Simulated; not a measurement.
# Single-point calculation, with input and output: AgMoS₂

AgMoS₂ (R-3m, 4 atoms in the cell), computed with DFT LDA+U, scalar-relativistic, plane waves, PAW, Ueff = 3 eV on Mo atom 2 d, spin-polarised.

The structure was built on a prototype by a generator; it need not be a known phase. It belongs to a series of runs on one base structure; here: total moment locked. Figures and captions count atoms from 1; the log counts them from 0 in places.

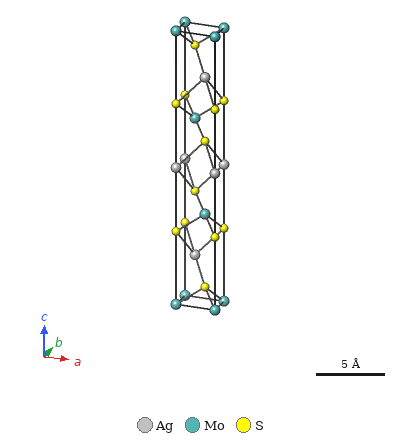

*The structure as given in the input (ball-and-stick view of the cell 3 times as large as that of the calculation, set on its symmetry axes, seen slightly off an axis).*

Input file
```yaml
crystal:
  lattice:
    - [1.8816238, 1.08635601, 6.83101242]
    - [-1.8816238, 1.08635601, 6.83101242]
    - [0.0, -2.17271202, 6.83101242]
  atoms:
    - { symbol: Ag, position: [0.5, 0.5, 0.5] }
    - { symbol: Mo, position: [0.0, 0.0, 0.0], spin: 3.0 }
    - { symbol: S, position: [0.2667, 0.2667, 0.2667] }
    - { symbol: S, position: [0.7333, 0.7333, 0.7333] }
basis:
  ecutwfc: 420
  ecutrho_ratio: 4
kpoints:
  mp_grid: { grid: [6, 6, 6] }
hamiltonian:
  xc: lda
  hubbard:
    sites:
      - { site: 1, l: d, u_eff: 3.0, starting_ns: [{ spin: up, occupation_matrix: s1up }, { spin: down, occupation_matrix: s1down }] }
    occupation_matrices:
      s1up:
        matrix:
          - [0.97, 0.0, 0.0, 0.0, 0.0]
          - [0.0, 0.33938, 0.0, 0.0, 0.44878]
          - [0.0, 0.0, 0.33938, 0.44878, 0.0]
          - [0.0, 0.0, 0.44878, 0.65062, 0.0]
          - [0.0, 0.44878, 0.0, 0.0, 0.65062]
      s1down:
        matrix:
          - [0.02, 0.0, 0.0, 0.0, 0.0]
          - [0.0, 0.02, 0.0, 0.0, 0.0]
          - [0.0, 0.0, 0.02, 0.0, 0.0]
          - [0.0, 0.0, 0.0, 0.02, 0.0]
          - [0.0, 0.0, 0.0, 0.0, 0.02]
    ns_hold: { iters: 8 }
scf:
  occupations: { method: gaussian, width: 0.05 }
  lower_state_search: "off"
  max_iter: 150
output:
  forces: true
  stress: true
  eigenvalues: true
  populations: true
  hubbard: { sites: [{ site: 1, l: d }] }
magnetization:
  spin_polarized: true
  initial_magnetization: 3.0
  spin_locking: { lock_magnetization: hard }
```

Hardware: 2 threads of Arm Neoverse N1, 16 GiB of memory available, shared host.

Command:
```bash
dft run input.yaml --threads 2 --pin off --max-ram 3072MiB --backend cpu --events-out ev --progress --plain --runs-dir out
```

Log
```
Warning: output.stress: scf.convergence.dr2_threshold = 1e-7 eV (the SCF's general default) is looser than the 4e-10 eV advised for a printed stress (1e-10 eV for each atom of the cell: 4). What an SCF threshold leaves in a stress goes as its square root, and in the free energy as the threshold itself, and one threshold admits the most on a small cell: of the crystals measured, under no hybrid functional and no lock of the moments, on runs that ended without the residual-converged pass, on stresses that held no estimate of that error, the worst erred by over 100 MPa in a component at 1e-7 eV an atom and by under 5 at 1e-10. Set scf.convergence.dr2_threshold to 4e-10 eV or tighter. The threshold is an SCF's pass mark: one that does not reach it within its budget of iterations ends unconverged, or closes short of it on a stop that the run arms, and scf.convergence.dr2_threshold's page says what that costs each kind of run
basis.fft_grid_basis auto: the FFT boxes are laid along the combinations [[1, 0, -1], [0, 1, -1], [0, 0, 1]] of the cell's own vectors, 3.763, 3.763 and 7.168 Å long. The dense box has 27×27×48 points. Along the cell's own vectors, as sized, it would have 48×48×48, 3.16 times as many. Of the 12 symmetry operations that the crystal satisfies within crystal.symmetry.tolerance (time reversal apart; of a slab, those that keep its plane) the dense box along the cell's own vectors carries 12, and the one as laid loses 8 of those. basis.fft_grid_basis: typed keeps the cell's own vectors: state it where this run's energies or levels are differenced outside the engine with another run's, or held beside a run that keeps those vectors.
Ag: projections on atomic orbitals take those of the free atom [Ar 3d10] 4s2 4p6 4d10 5s1, of charge +0.00 (hamiltonian.pseudopotentials.projection_atoms); the dataset's partial waves leave at most 1.2e-5 of an orbital's norm unspanned inside its sphere
Mo: projections on atomic orbitals take those of the free atom [Ar 3d10] 4s2 4p6 4d5 5s1, of charge +0.00 (hamiltonian.pseudopotentials.projection_atoms); the dataset's partial waves leave at most 6.0e-6 of an orbital's norm unspanned inside its sphere
S: projections on atomic orbitals take those of the free atom [Ne] 3s2 3p4, of charge +0.00 (hamiltonian.pseudopotentials.projection_atoms); the dataset's partial waves leave at most 1.6e-7 of an orbital's norm unspanned inside its sphere
Engine: dft, aarch64-unknown-linux-gnu
Pseudopotentials: kind: paw
Pseudopotential: Ag, paw, valence charge 19, recommended cutoff 420 eV (normal), Ag.paw
Pseudopotential: Mo, paw, valence charge 14, recommended cutoff 420 eV (normal), Mo.paw
Pseudopotential: S, paw, valence charge 6, recommended cutoff 420 eV (normal), S.paw
Functional definition: SPW92
  exchange = slater_x
  correlation = pw_c
Crystal: 4 atoms, lattice volume = 83.780 Å³
Basis set: ecut = 420 eV, 1655 PW (Γ), FFT grids on a1−a3, a2−a3, a3
Bands: 29, of which v1, the nominal top of the filled ones, is band 23 counted from 1 (22 counted from 0)
Symmetry: 12 space group operations
Space group: R-3m (ITA 166), of the structure as read, at distance tolerance 4.4e-5 Å
Magnetic group: BNS 166.97 (UNI 1327), of the structure as read, at distance tolerance 4.4e-5 Å
k-points: 32 of 216
Non-local potential: Ag, projectors of the file, l = 0: 3, l = 1: 2, l = 2: 2, l = 3: 1
Non-local potential: Mo, projectors of the file, l = 0: 3, l = 1: 2, l = 2: 2, l = 3: 1
Non-local potential: S, projectors of the file, l = 0: 2, l = 1: 2, l = 2: 2
PAW form: soft (Blöchl's): semilocal exchange-correlation on the pseudo side does not see the compensation charge
PAW frozen core: Ag, regenerated for the run's functional, and the local potential with it (the file was generated under x = pbe(κ = 0.804, μ = 0.2195149727645171), c = pbe(β = 0.06672455060314922))
PAW frozen core: Mo, regenerated for the run's functional, and the local potential with it (the file was generated under x = pbe(κ = 0.804, μ = 0.2195149727645171), c = pbe(β = 0.06672455060314922))
PAW frozen core: S, regenerated for the run's functional, and the local potential with it (the file was generated under x = pbe(κ = 0.804, μ = 0.2195149727645171), c = pbe(β = 0.06672455060314922))
PAW one-centre angular grid: Ag, 590 points (default); XC on 64 Gauss nodes
PAW one-centre angular grid: Mo, 590 points (default); XC on 64 Gauss nodes
PAW one-centre angular grid: S, 110 points (default); XC on 64 Gauss nodes
Initial density: superposition of atomic densities (chi_scale 0.1, normalization cell, long waves kept (reshape's long-wave potential 0.23 eV rms))
Starting moments: Σ|m| = 3 μB on 1 of 4 sites
Initial wavefunctions: pseudopotential atomic-orbital guess
Functional: x = slater, c = lda
SCF iter   1: F=—  HF=-14039.344104 eV  |F-HF|=—  |Δ(HF+E_count)|=         —  Δρ=7.16e-2 (↑7.16e-2 ↓3.37e-2)  dr2=1.26e1  dr2_m=1.16e0  M=3.000 μB ∫|m|=3.019 μB  β_m=0.30  ethr=3.10e-3  ⟨swp⟩=5.5  Hψ=7148  notcnv=0
preconditioner: auto → Resta (q_TF=auto, 2.460 Å⁻¹)  ε∞=7.6  [insulator: Δε(μ)=0.094 eV  Ē_g=8.491 eV  σ=0.050 eV  W_gap=0.81  n_scr=22 (ndim 8)  ℏωp=21.8 eV  f_vac=0.000  D(μ)=0.31/eV (n_scr^D=0)  ε∞_Penn≈7.6]
spin=Collinear: Resta preconditioning applied to the charge; magnetization (m = ρ↑ − ρ↓) channel mixes plain (no charge-response kernel on spin).
SCF iter   2: F=—  HF=-14037.317330 eV  |F-HF|=—  |Δ(HF+E_count)|=    2.03e0  Δρ=4.00e-2 (↑4.00e-2 ↓2.51e-2)  dr2=3.50e0  dr2_m=4.66e-1  M=3.000 μB ∫|m|=3.045 μB  β_m=0.48  ethr=3.10e-3  ⟨swp⟩=3.3  Hψ=3875  notcnv=0  defer=97
SCF iter   3: F=—  HF=-14036.684651 eV  |F-HF|=—  |Δ(HF+E_count)|=   6.33e-1  Δρ=9.96e-3 (↑6.15e-3 ↓9.96e-3)  dr2=6.11e-2  dr2_m=2.74e-2  M=3.000 μB ∫|m|=3.085 μB  β_m=0.69  ethr=3.10e-3  ⟨swp⟩=3.2  Hψ=3846  notcnv=0  defer=101
SCF iter   4: F=—  HF=-14036.696948 eV  |F-HF|=—  |Δ(HF+E_count)|=   1.23e-2  Δρ=3.04e-3 (↑3.04e-3 ↓2.55e-3)  dr2=3.01e-2  dr2_m=1.75e-3  M=3.000 μB ∫|m|=3.091 μB  β_m=0.64  ethr=1.36e-4  ⟨swp⟩=2.1  Hψ=3790  notcnv=0  defer=104
SCF iter   5: F=—  HF=-14036.691665 eV  |F-HF|=—  |Δ(HF+E_count)|=   5.28e-3  Δρ=7.18e-4 (↑6.03e-4 ↓7.18e-4)  dr2=9.56e-4  dr2_m=1.41e-4  M=3.000 μB ∫|m|=3.095 μB  β_m=0.82  ethr=6.69e-5  ⟨swp⟩=2.2  Hψ=2814  notcnv=0  defer=105
SCF iter   6: F=—  HF=-14036.691663 eV  |F-HF|=—  |Δ(HF+E_count)|=   1.71e-6  Δρ=2.17e-4 (↑2.17e-4 ↓2.09e-4)  dr2=1.17e-4  dr2_m=7.25e-6  M=3.000 μB ∫|m|=3.097 μB  β_m=0.80  ethr=2.12e-6  ⟨swp⟩=2.2  Hψ=2755  notcnv=0  defer=105
SCF iter   7: F=—  HF=-14036.691648 eV  |F-HF|=—  |Δ(HF+E_count)|=   1.50e-5  Δρ=4.17e-5 (↑4.17e-5 ↓3.77e-5)  dr2=7.23e-6  dr2_m=1.60e-7  M=3.000 μB ∫|m|=3.098 μB  β_m=0.90  ethr=2.61e-7  ⟨swp⟩=2.0  Hψ=3028  notcnv=0  defer=105
SCF iter   8: F=—  HF=-14036.691644 eV  |F-HF|=—  |Δ(HF+E_count)|=   3.81e-6  Δρ=2.00e-5 (↑1.64e-5 ↓2.00e-5)  dr2=1.14e-6  dr2_m=6.98e-8  M=3.000 μB ∫|m|=3.098 μB  β_m=0.95  ethr=1.61e-8  ⟨swp⟩=2.1  Hψ=2574  notcnv=0  defer=105
SCF iter   9: F=—  HF=-14036.691644 eV  |F-HF|=—  |Δ(HF+E_count)|=   1.68e-7  Δρ=4.82e-6 (↑3.60e-6 ↓4.82e-6)  dr2=6.12e-8  dr2_m=4.45e-9  M=3.000 μB ∫|m|=3.098 μB  β_m=0.95  ethr=2.22e-10  ⟨swp⟩=9.2  Hψ=8348  notcnv=0
Mixer restart at iter 9: flushing history
SCF iter  10: F=—  HF=-14036.691856 eV  |F-HF|=—  |Δ(HF+E_count)|=         —  Δρ=1.42e-5 (↑1.26e-5 ↓1.42e-5)  dr2=6.41e-7  dr2_m=3.01e-9  M=3.000 μB ∫|m|=3.098 μB  β_m=0.95  ethr=1.36e-10  ⟨swp⟩=2.0  Hψ=3191  notcnv=0
SCF iter  11: F=—  HF=-14037.498724 eV  |F-HF|=—  |Δ(HF+E_count)|=   8.07e-1  Δρ=7.71e-3 (↑7.71e-3 ↓4.71e-3)  dr2=2.86e-1  dr2_m=1.87e-3  M=3.000 μB ∫|m|=3.142 μB  β_m=0.17  ethr=1.36e-10  ⟨swp⟩=6.4  Hψ=7463  notcnv=0
SCF iter  12: F=—  HF=-14037.481659 eV  |F-HF|=—  |Δ(HF+E_count)|=   1.71e-2  Δρ=5.75e-3 (↑5.75e-3 ↓3.37e-3)  dr2=1.52e-1  dr2_m=1.20e-3  M=3.000 μB ∫|m|=3.146 μB  β_m=0.46  ethr=1.36e-10  ⟨swp⟩=5.1  Hψ=7397  notcnv=0  defer=34
SCF iter  13: F=—  HF=-14037.458766 eV  |F-HF|=—  |Δ(HF+E_count)|=   2.29e-2  Δρ=1.45e-3 (↑1.45e-3 ↓6.18e-4)  dr2=5.79e-3  dr2_m=2.02e-4  M=3.000 μB ∫|m|=3.159 μB  β_m=0.83  ethr=1.36e-10  ⟨swp⟩=6.0  Hψ=8011  notcnv=0  defer=35
SCF iter  14: F=—  HF=-14037.466350 eV  |F-HF|=—  |Δ(HF+E_count)|=   7.58e-3  Δρ=2.19e-4 (↑2.19e-4 ↓1.80e-4)  dr2=5.73e-5  dr2_m=1.48e-5  M=3.000 μB ∫|m|=3.180 μB  β_m=0.84  ethr=1.36e-10  ⟨swp⟩=5.1  Hψ=6868  notcnv=0  defer=60
SCF iter  15: F=—  HF=-14037.466381 eV  |F-HF|=—  |Δ(HF+E_count)|=   3.05e-5  Δρ=1.11e-4 (↑1.11e-4 ↓1.05e-4)  dr2=2.16e-5  dr2_m=2.48e-6  M=3.000 μB ∫|m|=3.183 μB  β_m=0.75  ethr=1.36e-10  ⟨swp⟩=4.0  Hψ=5223  notcnv=0  defer=76
SCF iter  16: F=—  HF=-14037.466378 eV  |F-HF|=—  |Δ(HF+E_count)|=   2.81e-6  Δρ=3.81e-5 (↑3.32e-5 ↓3.81e-5)  dr2=8.11e-7  dr2_m=8.19e-7  M=3.000 μB ∫|m|=3.184 μB  β_m=0.88  ethr=1.36e-10  ⟨swp⟩=3.5  Hψ=4625  notcnv=0  defer=78
iter 17 did not close the SCF: its close was put off for a magnetic moment that had not settled (scf_convergence_deferred on its scf_iter line)
SCF iter  17: F=-14037.466379 eV  HF=-14037.466379 eV  |F-HF|=1.18e-8  |Δ(HF+E_count)|=   1.34e-6  Δρ=5.14e-6 (↑5.14e-6 ↓4.36e-6)  dr2=1.69e-8  dr2_m=1.47e-8  M=3.000 μB ∫|m|=3.185 μB  β_m=0.94  ethr=1.36e-10  ⟨swp⟩=7.3  Hψ=8052  notcnv=0
SCF iter  18: F=-14037.466379 eV  HF=-14037.466379 eV  |F-HF|=9.53e-10  |Δ(HF+E_count)|=   2.92e-8  Δρ=7.38e-7 (↑4.81e-7 ↓7.38e-7)  dr2=1.65e-9  dr2_m=7.20e-11  M=3.000 μB ∫|m|=3.185 μB  ethr=3.76e-11  ⟨swp⟩=1.5  Hψ=5531  notcnv=0
SCF 1 converged in 18 iterations: F = -14037.466379 eV  dr2 = 1.65e-9
  greatest PAW one-centre occupation: 1.002 electrons in one spin orbital (limit 2), on the Ag atom at site 0 (counted from 0), in its partial waves of l = 0
SCF converged after 18 iterations
Stability checked in part: among states of this total moment the steps that led to this state did not find it unstable. No probe was made; neither looks for a lower state of another moment (fixed_total_moment; see scf.lower_state_search)
Magnetization: 3.0000 μB (24.0000 up, 21.0000 down)
Absolute magnetization: 3.1877 μB (∫|ρ↑−ρ↓|, with the PAW one-centre terms)
Spin contamination: 0.0410 ħ² per cell (⟨S²⟩ above its minimum at these occupations)
Per-site moments (μB) at R_I (Å): [(0.024467585159926548, 1.2322034058916218), (2.2108582783733777, 1.0585525374689926), (-0.017168136976164233, 1.0585525374689926), (-0.017168136976164164, 1.0585525374689926)]
Free energy (F): -14037.466379 eV
Harris-Foulkes:  -14037.466379 eV  (|F-HF|=9.53e-10)
Internal energy: -14037.466379 eV  (E = F + TS)
E sigma→0 (E₀):  -14037.466379 eV
Fermi energy:    9.623817 (↑ 9.623817, ↓ 9.518463) eV
--- Per-component energies (eV) ---
  E_band       = -539.852426
  E_kinetic    = 1177.713770
  E_local      = -4524.071472  (includes V_loc(G=0)·N_el)
  E_nonlocal   = 299.009647
  E_hartree    = 1859.769846
  E_xc         = -552.806806
  E_vxc        = -631.277472  (∫ρ·V_xc dr)
  E_hubbard    = 1.881956  (on-site DFT+U / exact-exchange correction)
  E_vhub       = -3.418145  (the Hubbard potential's part of the band-sum identity)
  E_paw        = -8001.262219  (= ΣΔE_a)
  E_vpaw       = -577.348121  (= ΣTr[D̂ρ^β])
  E_aug_tail   = 0.000292  (compensation charges beyond the density's cutoff)
  E_ewald      = -4299.205410
  E_core_change = 1.504019  (= ΣΔE_core)
  E_smearing   = -0.000000  (= −TS)
  E_closure    = -0.000000  (closes the sum)
  Σ components = -14037.466379   (vs F -14037.466379, Δ=0.00e0)
--- Specified on-site occupations, and those of the state reported ---
  electrons in the specified blocks: 3.0500 specified, 4.7880 found
  site 1 (l=d) ↑: largest change of an orbital's occupation 0.4418; electrons 2.9500 specified, 3.8595 found; spectral distance 0.6250
  site 1 (l=d) ↓: largest change of an orbital's occupation 0.3013; electrons 0.1000 specified, 0.9286 found; spectral distance 0.4457
--- Forces (eV/Å), atoms counted from 1 ---
  atom   1  Ag     0.00000000    -0.00000000     0.00000000
  atom   2  Mo     0.00000000     0.00000000    -0.00000000
  atom   3  S     -0.00000000     0.00000000    -0.15486422
  atom   4  S      0.00000000    -0.00000000     0.15486422
  max |Σ_I F_I| component: 5.55e-17 eV/Å
--- Stress (GPa, compression-positive) ---
       -9.670000       0.000000      -0.000000
        0.000000      -9.670000       0.000000
       -0.000000       0.000000     -10.744084
  P = ⅓ Tr σ = -10.0280 GPa (-100.280 kbar)
--- Band table (eV; the first three rows and the last of 64) ---
  k-point 0 ↑: bands = ["-81.1951", "-52.1256", "-44.7778", "-44.7778", "-44.7745", "-26.3190", "-26.2753", "-26.2753", "-4.0165", "-2.7459", "3.2727", "4.9581", "4.9581", "5.8748", "6.0686", "6.0686", "6.3090", "6.3090", "7.2586", "7.2586", "7.7174", "7.9516", "8.3324", "8.3324", "10.5831", "12.4763", "12.4763", "13.6091", "16.6749"]
  k-point 1 ↑: bands = ["-81.1950", "-52.1243", "-44.7788", "-44.7781", "-44.7744", "-26.3164", "-26.2916", "-26.2792", "-3.7741", "-2.7576", "3.6418", "4.7164", "5.1711", "5.7099", "5.9181", "5.9663", "6.1066", "6.3032", "6.6870", "6.8319", "7.7499", "8.2616", "8.4194", "8.7498", "10.8235", "12.0668", "12.1584", "14.7613", "16.2555"]
  k-point 2 ↑: bands = ["-81.1947", "-52.1225", "-44.7807", "-44.7786", "-44.7743", "-26.3237", "-26.3110", "-26.2867", "-3.2326", "-2.7689", "3.9318", "4.6712", "4.7431", "5.5229", "5.6736", "5.8501", "6.0311", "6.4343", "6.7045", "6.9421", "7.4762", "7.9765", "8.6840", "8.6985", "10.5883", "11.9448", "13.4115", "14.5281", "14.8157"]
  k-point 31 ↓: bands = ["-81.1931", "-50.5101", "-44.7776", "-44.7722", "-44.7722", "-24.5765", "-24.5520", "-24.5520", "-3.7795", "-2.8611", "5.2393", "5.4061", "5.8931", "5.8931", "6.1859", "6.1859", "6.2280", "6.2280", "6.4023", "8.7446", "8.7446", "11.1099", "11.1099", "11.8336", "12.3447", "13.2094", "13.2094", "14.3173", "14.7837"]
Occupation matrices written to [file]
--- Löwdin populations: 4 sites ---
  site symbol       q [e]    m [muB]
     0     Ag     18.4886     0.0598
     1     Mo     13.3479     2.9837
     2      S      6.4878    -0.0415
     3      S      6.4878    -0.0415
  spilling = 0.004173 (of n_electrons = 45.000000)
--- Occupation matrices: 1 shell (run DFT+U table (all-electron-ortho-atomic); ε = 1.07e-3) ---
  Mo1 d_4D: site group D3d (-3m)
  Mo1 d_4D up     Tr n = 3.8595  λ = 0.462 0.462 0.978 0.978 0.980  [2× xz 0.33 (Eg 1.00) Eg(1.00) | 2× x2-y2 0.33 (T2g 1.00) Eg(1.00) | z2 1.00 (T2g 1.00) A1g(1.00)]
  Mo1 d_4D dn     Tr n = 0.9286  λ = 0.089 0.098 0.098 0.321 0.321  [z2 1.00 (T2g 1.00) A1g(1.00) | 2× x2-y2 0.31 (T2g 1.00) Eg(1.00) | 2× xz 0.31 (Eg 1.00) Eg(1.00)]
  specified occupation → Mo1 d_4D up: matrix, ‖Δ‖_F = 0.6250, Tr Δ = -0.9095, displaced = 0.4547, d_λ = 0.6250; orbital distance = 0.0000
  specified occupation → Mo1 d_4D dn: matrix, ‖Δ‖_F = 0.4457, Tr Δ = -0.8286, displaced = 0.4143, d_λ = 0.4457; orbital distance = 0.0000
  Tr n, λ and their labels are of the run-group-symmetrised matrices; stabiliser: 12 of 24 elements of G0×{1,Θ} (closed), max defect 2.6e-15 at τ = 2.3e-4
```

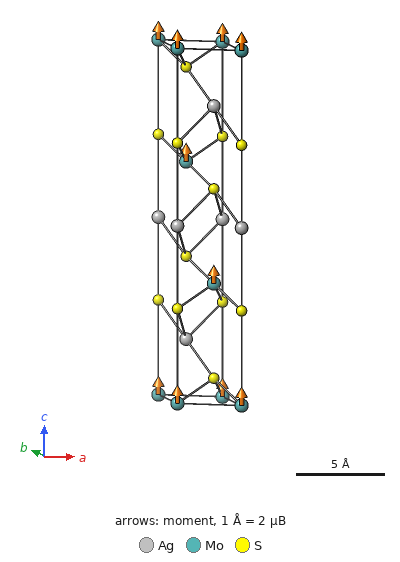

*Magnetic moments of the sites as orange arrows (ball-and-stick view of the cell 3 times as large as that of the calculation, set on its symmetry axes, seen slightly off an axis); small moments hardly show. The run is collinear, so the axis drawn is arbitrary.*

Site moments: Mo2 (2.21 μB). They are counted near the atoms and needn't add up to the moment of the cell. Atoms are counted from 1 in the order of the input.

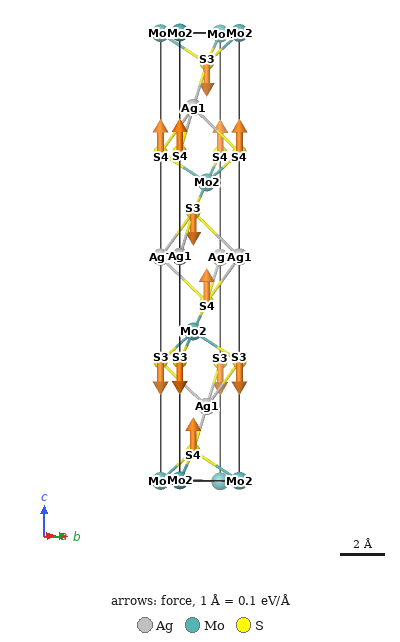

*Forces on the atoms as orange arrows (ball-and-stick view of the cell 3 times as large as that of the calculation, set on its symmetry axes, seen at an oblique angle; atoms are numbered from 1 in the order of the input).*

The largest act on S3, S4 (0.15 eV/Å). The geometry is not a stationary point of this energy.

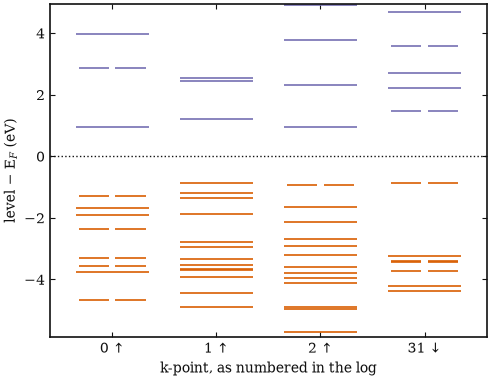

*Kohn–Sham levels near the Fermi level (dotted) at the few k-points that the log prints; levels within 0.02 eV of each other stand side by side.*

Among these points the highest filled and lowest empty levels are 1.83 eV apart; the gap on the full mesh, 1.14 eV, has an edge at a point that isn't printed.

Summary

- outcome: converged
- space group (tolerance 0.01 Å): R-3m (166)
- electrons treated: 45
- free energy: −14037.4664 eV
- Fermi energy: 9.624 eV
- gap on the k-point mesh: 1.14 eV
- net moment of the cell: 3.00 μB
- integrated absolute moment: 3.19 μB
- pressure: −10.03 GPa
- largest force (length of the vector): 0.155 eV/Å
- wall time: 22 s (CPU time 43 s)
- peak memory: 0.49 GiB

Remarks

The program warns: the SCF threshold is looser than advised for the printed stress. The cell is under a tension of 10.0 GPa at this level, so it is not at its equilibrium volume.
